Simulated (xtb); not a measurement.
**Run report: C₂H₁₀Ge₂N₂, geometry relaxation (part 3 of 5)**

The same run, continued: C₂H₁₀Ge₂N₂ (cyclo-(H2GeNMe)2); GFN1-xTB (xtb 6.7.1). The geometry comes from this level: GFN2-xTB.

Geometry of the input (Å):
```
Ge 0.9934  -0.8868  -0.2510
H  1.9193  -1.3259  0.8825
H  1.4180  -1.5957  -1.5273
N  -0.8179  -0.9458  0.0868
C  -1.6549  -2.0202  0.5820
Ge -1.0082  0.8843  0.2046
H  -1.2318  1.4647  1.6006
H  -2.0487  1.4693  -0.7374
N  0.7159  0.9248  -0.4462
C  1.6539  2.0201  -0.5888
H  -2.7028  -1.7911  0.3785
H  -1.5444  -2.1828  1.6604
H  -1.3979  -2.9498  0.0702
H  1.1447  2.8865  -1.0165
H  2.4601  1.7247  -1.2634
H  2.1012  2.3237  0.3649
```

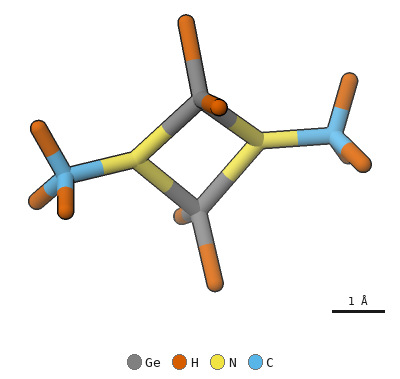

*The starting structure (stick view, seen at a tilt). Sticks mark near contacts.*

Log, continued
```
........................................................................
.............................. CYCLE   17 ..............................
........................................................................

 iter      E             dE          RMSdq      gap      omega  full diag
   1    -19.4193869 -0.194194E+02  0.940E-04    4.08       0.0  T
   2    -19.4193869  0.137394E-08  0.617E-04    4.08      40.6  T
   3    -19.4193868  0.250173E-07  0.705E-04    4.08      35.5  T
   4    -19.4193869 -0.300836E-07  0.139E-04    4.08     180.4  T
   5    -19.4193869 -0.230486E-09  0.911E-05    4.08     274.4  T
     SCC iter.                  ...        0 min,  0.005 sec
     gradient                   ...        0 min,  0.023 sec
 * total energy  :   -19.2648296 Eh     change       -0.1967107E-05 Eh
   gradient norm :     0.0001560 Eh/α   predicted    -0.7959011E-06 ( -59.54%)
   displ. norm   :     0.0262487 α      lambda       -0.1027635E-05
   maximum displ.:     0.0242672 α      in ANC's #1, #4, #12, ...

........................................................................
.............................. CYCLE   18 ..............................
........................................................................

 iter      E             dE          RMSdq      gap      omega  full diag
   1    -19.4193838 -0.194194E+02  0.947E-04    4.08       0.0  T
   2    -19.4193838 -0.307478E-08  0.599E-04    4.08      41.7  T
   3    -19.4193838  0.484591E-08  0.431E-04    4.08      58.0  T
   4    -19.4193838 -0.459217E-09  0.319E-04    4.08      78.3  T
   5    -19.4193838 -0.656993E-08  0.939E-05    4.08     266.3  T
   6    -19.4193838 -0.405826E-09  0.320E-05    4.08     782.1  T
     SCC iter.                  ...        0 min,  0.006 sec
     gradient                   ...        0 min,  0.021 sec
 * total energy  :   -19.2648308 Eh     change       -0.1203793E-05 Eh
   gradient norm :     0.0001035 Eh/α   predicted    -0.5155596E-06 ( -57.17%)
   displ. norm   :     0.0174553 α      lambda       -0.4496588E-06
   maximum displ.:     0.0163192 α      in ANC's #1, #4, #12, ...

........................................................................
.............................. CYCLE   19 ..............................
........................................................................

 iter      E             dE          RMSdq      gap      omega  full diag
   1    -19.4193729 -0.194194E+02  0.608E-04    4.08       0.0  T
   2    -19.4193729 -0.833062E-09  0.437E-04    4.08      57.2  T
   3    -19.4193729 -0.308985E-08  0.218E-04    4.08     114.6  T
   4    -19.4193729  0.378549E-09  0.142E-04    4.08     175.9  T
   5    -19.4193729 -0.542009E-09  0.905E-05    4.08     276.2  T
     SCC iter.                  ...        0 min,  0.007 sec
     gradient                   ...        0 min,  0.027 sec
 * total energy  :   -19.2648314 Eh     change       -0.5355452E-06 Eh
   gradient norm :     0.0000688 Eh/α   predicted    -0.2242977E-06 ( -58.12%)
   displ. norm   :     0.0100633 α      lambda       -0.1828681E-06
   maximum displ.:     0.0095954 α      in ANC's #1, #4, #12, ...

........................................................................
.............................. CYCLE   20 ..............................
........................................................................

 iter      E             dE          RMSdq      gap      omega  full diag
   1    -19.4193728 -0.194194E+02  0.316E-04    4.08       0.0  T
   2    -19.4193728 -0.173817E-09  0.154E-04    4.08     162.8  T
   3    -19.4193728  0.108557E-09  0.111E-04    4.08     225.8  T
     SCC iter.                  ...        0 min,  0.004 sec
     gradient                   ...        0 min,  0.025 sec
 * total energy  :   -19.2648316 Eh     change       -0.2224984E-06 Eh
   gradient norm :     0.0000630 Eh/α   predicted    -0.9168681E-07 ( -58.79%)
   displ. norm   :     0.0060604 α      lambda       -0.8402196E-07
   maximum displ.:     0.0058445 α      in ANC's #1, #12, #4, ...
 * RMSD in coord.:     0.3884628 α      energy gain  -0.5779817E-02 Eh

generating ANC from exact Hessian ...
Using Lindh-Hessian (1995)
 Shifting diagonal of input Hessian by    9.3136815698339846E-003
 Lowest  eigenvalues of input Hessian
    0.000000    0.000000    0.000000    0.000000    0.000000    0.000000
    0.010000    0.013902    0.014060    0.014523    0.015244    0.015409
    0.015453    0.016739    0.018106    0.021753    0.027979    0.031602
 Highest eigenvalues
    1.102506    1.103544    1.107960    1.111502    1.289612    1.298076

........................................................................
.............................. CYCLE   21 ..............................
........................................................................

 iter      E             dE          RMSdq      gap      omega  full diag
   1    -19.4193700 -0.194194E+02  0.345E-04    4.08       0.0  T
   2    -19.4193700  0.834977E-09  0.313E-04    4.08      79.8  T
   3    -19.4193700 -0.337461E-08  0.795E-05    4.08     314.5  T
   4    -19.4193700  0.131010E-09  0.644E-05    4.08     388.1  T
     SCC iter.                  ...        0 min,  0.004 sec
     gradient                   ...        0 min,  0.018 sec
 * total energy  :   -19.2648317 Eh     change       -0.1083538E-06 Eh
   gradient norm :     0.0000332 Eh/α   predicted     0.0000000E+00 (-100.00%)
   displ. norm   :     0.0024160 α      lambda       -0.2732430E-07
   maximum displ.:     0.0022976 α      in ANC's #1, #2, #3, ...

........................................................................
.............................. CYCLE   22 ..............................
........................................................................

 iter      E             dE          RMSdq      gap      omega  full diag
   1    -19.4193632 -0.194194E+02  0.151E-04    4.08       0.0  T
   2    -19.4193632  0.159552E-10  0.921E-05    4.08     271.4  T
   3    -19.4193632 -0.263793E-09  0.504E-05    4.08     496.5  T
     SCC iter.                  ...        0 min,  0.002 sec
     gradient                   ...        0 min,  0.015 sec
 * total energy  :   -19.2648318 Eh     change       -0.3770358E-07 Eh
   gradient norm :     0.0000179 Eh/α   predicted    -0.1446448E-07 ( -61.64%)
   displ. norm   :     0.0027354 α      lambda       -0.2431282E-07
   maximum displ.:     0.0023924 α      in ANC's #1, #2, #3, ...

   *** GEOMETRY OPTIMIZATION CONVERGED AFTER 22 ITERATIONS ***

------------------------------------------------------------------------
 total energy gain   :        -0.0057800 Eh       -3.6270 kcal/mol
 total RMSD          :         0.3888569 a0        0.2058 Å
 total power (kW/mol):        -0.6897860 (step)  -17.9123 (real)
------------------------------------------------------------------------

 ANCopt (total)                0 d,  0 h,  0 min,  0.847 sec
 optimizer setup                ...        0 min,  0.000 sec (  0.015%)
 model hessian                  ...        0 min,  0.007 sec (  0.865%)
 ANC generation                 ...        0 min,  0.001 sec (  0.177%)
 coordinate transformation      ...        0 min,  0.000 sec (  0.054%)
 single point calculation       ...        0 min,  0.827 sec ( 97.660%)
 optimization log               ...        0 min,  0.003 sec (  0.355%)
 hessian update                 ...        0 min,  0.000 sec (  0.054%)
 rational function              ...        0 min,  0.005 sec (  0.621%)

================
 final structure:
================
$coord
        1.85300381106683       -1.73735815830699       -0.75553155265009      ge
        3.59745094225915       -2.56304594456407        1.32704214038957      h
        2.69131068478942       -3.09826815509245       -3.08049921826494      h
       -1.69562159936350       -1.85355308253937       -0.24536404883958      n
       -3.03878520007105       -3.76092803338189        1.28138465905592      c
       -2.03035972644783        1.69888202644364        0.12136986166178      ge
       -2.47287857760956        2.80756443945396        2.69758731216181      h
       -3.99165032133115        2.81583052305972       -1.57156653089546      h
        1.26564518829772        1.76017631319623       -1.29249562601124      n
        3.14407401988297        3.78370123386961       -0.90523787826134      c
       -5.07497876628519       -3.45396748088090        1.10830588805774      h
       -2.53613123039156       -3.70228931159370        3.28344242907099      h
       -2.59949589654990       -5.64339641962775        0.55089888259379      h
        2.33049934390350        5.58565333146718       -1.50634132689006      h
        4.80475797832695        3.39713611200218       -2.07269239775611      h
        3.75319714404406        3.96386260649879        1.05965961205641      h
$end

 Bond Distances (Angstroems)
 ---------------------------
Ge1-H2=1.5025        Ge1-H3=1.4930        Ge1-N4=1.8982        Ge1-Ge6=2.7829       Ge1-N9=1.8981        H2-Ge1=1.5025
H3-Ge1=1.4930        N4-Ge1=1.8982        N4-C5=1.4754         N4-Ge6=1.8981        C5-N4=1.4754         C5-H11=1.0935
C5-H12=1.0928        C5-H13=1.0935        Ge6-Ge1=2.7829       Ge6-N4=1.8981        Ge6-H7=1.5025        Ge6-H8=1.4930
Ge6-N9=1.8981        H7-Ge6=1.5025        H8-Ge6=1.4930        N9-Ge1=1.8981        N9-Ge6=1.8981        N9-C10=1.4754
C10-N9=1.4754        C10-H14=1.0935       C10-H15=1.0935       C10-H16=1.0928       H11-C5=1.0935        H12-C5=1.0928
H13-C5=1.0935        H14-C10=1.0935       H15-C10=1.0935       H16-C10=1.0928
 C  H  Rav=1.0933 sigma=0.0004  Rmin=1.0928  Rmax=1.0935     6
 N  C  Rav=1.4754 sigma=0.0000  Rmin=1.4754  Rmax=1.4754     2
 Ge H  Rav=1.4978 sigma=0.0048  Rmin=1.4930  Rmax=1.5025     4
 Ge N  Rav=1.8981 sigma=0.0000  Rmin=1.8981  Rmax=1.8982     4
 Ge Ge Rav=2.7829 sigma=0.0000  Rmin=2.7829  Rmax=2.7829     1

 selected bond angles (degree)
 --------------------
H3-Ge1-H2=106.36               N4-Ge1-H2=119.61               N4-Ge1-H3=113.30               Ge6-Ge1-H2=121.42
Ge6-Ge1-H3=132.22              Ge6-Ge1-N4= 42.86              N9-Ge1-H2=119.60               N9-Ge1-H3=113.30
N9-Ge1-N4= 83.74               N9-Ge1-Ge6= 42.86              C5-N4-Ge1=125.22               Ge6-N4-Ge1= 94.29
Ge6-N4-C5=125.21               H11-C5-N4=109.10               H12-C5-N4=113.22               H12-C5-H11=108.47
H13-C5-N4=109.10               H13-C5-H11=108.37              H13-C5-H12=108.47              N4-Ge6-Ge1= 42.86
H7-Ge6-Ge1=121.43              H7-Ge6-N4=119.61               H8-Ge6-Ge1=132.22              H8-Ge6-N4=113.30
H8-Ge6-H7=106.35               N9-Ge6-Ge1= 42.85              N9-Ge6-N4= 83.74               N9-Ge6-H7=119.62
N9-Ge6-H8=113.30               Ge6-N9-Ge1= 94.29              C10-N9-Ge1=125.21              C10-N9-Ge6=125.22
H14-C10-N9=109.10              H15-C10-N9=109.10              H15-C10-H14=108.37             H16-C10-N9=113.22
H16-C10-H14=108.47             H16-C10-H15=108.47

 selected dihedral angles (degree)
 ---------------------------------
C5-N4-Ge1-H2=326.09           C5-N4-Ge1-H3= 92.77           C5-N4-Ge1-Ge6=220.48          C5-N4-Ge1-N9=205.48
Ge6-N4-Ge1-H2=105.62          Ge6-N4-Ge1-H3=232.30          Ge6-N4-Ge1-N9=345.01          H11-C5-N4-Ge1=184.72
H11-C5-N4-Ge6= 57.12          H12-C5-N4-Ge1= 63.83          H12-C5-N4-Ge6=296.23          H13-C5-N4-Ge1=302.94
H13-C5-N4-Ge6=175.34          N4-Ge6-Ge1-H2=258.89          N4-Ge6-Ge1-H3= 78.89          N4-Ge6-Ge1-N9=157.79
H7-Ge6-Ge1-H2=  0.00          H7-Ge6-Ge1-H3=179.99          H7-Ge6-Ge1-N4=101.10          H7-Ge6-Ge1-N9=258.89
H8-Ge6-Ge1-H2=179.99          H8-Ge6-Ge1-H3=  0.00          H8-Ge6-Ge1-N4=281.10          H8-Ge6-Ge1-N9= 78.89
N9-Ge6-Ge1-H2=101.10          N9-Ge6-Ge1-H3=281.10          N9-Ge6-Ge1-N4=202.21          Ge1-Ge6-N4-C5=139.53
H7-Ge6-N4-Ge1=254.37          H7-Ge6-N4-C5= 33.89           H8-Ge6-N4-Ge1=127.69          H8-Ge6-N4-C5=267.22
N9-Ge6-N4-Ge1= 14.99          N9-Ge6-N4-C5=154.52           Ge6-N9-Ge1-H2=254.38          Ge6-N9-Ge1-H3=127.70
Ge6-N9-Ge1-N4= 14.99          C10-N9-Ge1-H2= 33.91          C10-N9-Ge1-H3=267.23          C10-N9-Ge1-N4=154.53
C10-N9-Ge1-Ge6=139.54         Ge1-N9-Ge6-N4=345.01          Ge1-N9-Ge6-H7=105.62          Ge1-N9-Ge6-H8=232.30
C10-N9-Ge6-Ge1=220.47         C10-N9-Ge6-N4=205.48          C10-N9-Ge6-H7=326.09          C10-N9-Ge6-H8= 92.77
H14-C10-N9-Ge1=175.43         H14-C10-N9-Ge6=303.04         H15-C10-N9-Ge1= 57.21         H15-C10-N9-Ge6=184.82
H16-C10-N9-Ge1=296.32         H16-C10-N9-Ge6= 63.93
           -------------------------------------------------
          |                Final Singlepoint                |
           -------------------------------------------------

          ...................................................
          :                      SETUP                      :
          :.................................................:
          :  # basis functions                  56          :
          :  # atomic orbitals                  54          :
          :  # shells                           34          :
          :  # electrons                        36          :
          :  # halogen bonds                     0          :
          :  max. iterations                   250          :
          :  Hamiltonian                  GFN1-xTB          :
          :  restarted?                      false          :
          :  GBSA solvation                  false          :
          :  PC potential                    false          :
          :  electronic temp.          300.0000000     K    :
          :  accuracy                    1.0000000          :
          :  -> integral cutoff          0.2500000E+02      :
          :  -> integral neglect         0.1000000E-07      :
          :  -> SCF convergence          0.1000000E-05 Eh   :
          :  -> wf. convergence          0.2000000E-04 e    :
          :  Broyden damping             0.4000000          :
          :  net charge                          0          :
          :  unpaired electrons                  0          :
          ...................................................

 iter      E             dE          RMSdq      gap      omega  full diag
   1    -19.4193632 -0.194194E+02  0.139E-05    4.08       0.0  T
   2    -19.4193632  0.385825E-11  0.115E-05    4.08    2170.1  T
   3    -19.4193632 -0.285993E-11  0.818E-06    4.08    3057.1  T

   *** convergence criteria satisfied after 3 iterations ***
```

Run time: the xtb run behind this (16 atoms in its input) took 0.99 s of wall time on one thread of Intel Xeon at 2.5 GHz (Skylake/Cascade Lake). Launch command: `xtb coord --opt vtight -c 0 --gfn 1 --parallel 1 > coord.out 2> xtb.err`. The host was shared with other jobs.
